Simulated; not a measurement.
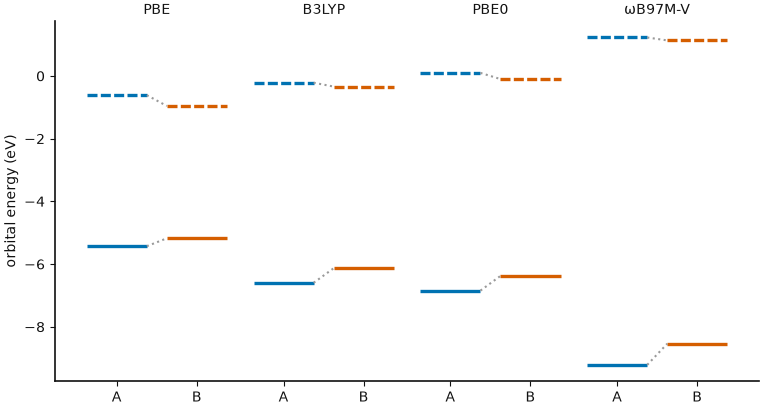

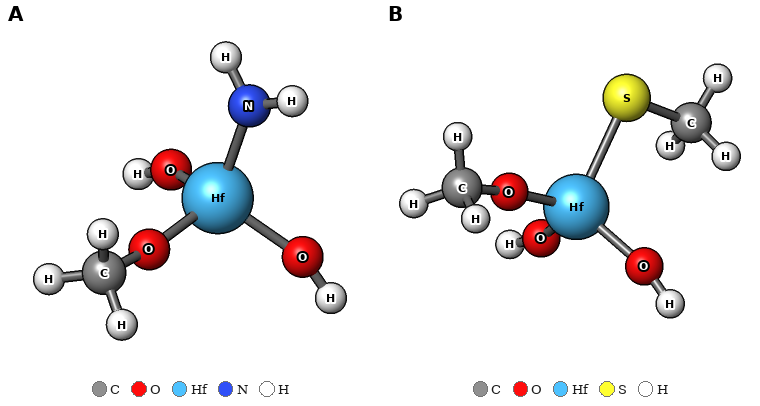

One change: A, CH₇HfNO₃ (SMILES C[O][Hf]([NH2])([OH])[OH]), becomes B, C₂H₈HfO₃S (SMILES C[O][Hf]([OH])([OH])[S]C). NH₂ on Hf is replaced by CH₃S (bound through S). HOMO (solid) and LUMO (dashed) computed in def2-TZVPP at PBE0-D4/def2-TZVP geometries, both minima by their frequencies, gas phase. Empty levels above zero depend strongly on the basis.

Q: What does the change do to HOMO and LUMO?

A: PBE: the HOMO rises by 0.25 eV, the LUMO falls by 0.34 eV, and the separation goes from 4.82 to 4.22 eV. B3LYP: the HOMO rises by 0.46 eV, the LUMO falls by 0.12 eV, and the separation goes from 6.38 to 5.79 eV. PBE0: the HOMO rises by 0.47 eV, the LUMO falls by 0.20 eV, and the separation goes from 6.94 to 6.28 eV. ωB97M-V: the HOMO rises by 0.68 eV, the LUMO falls by 0.09 eV, and the separation goes from 10.44 to 9.67 eV.

Q: Do the functionals agree on the effect?

A: They agree on the direction for both levels; the HOMO shift lies between 0.25 and 0.68 eV and the LUMO shift between −0.34 and −0.09 eV, while the separations themselves differ by up to 5.6 eV between functionals.

Note: core potentials past krypton; spin-orbit coupling is left out, and with Hf it can shift these values; one conformer of each flexible molecule.
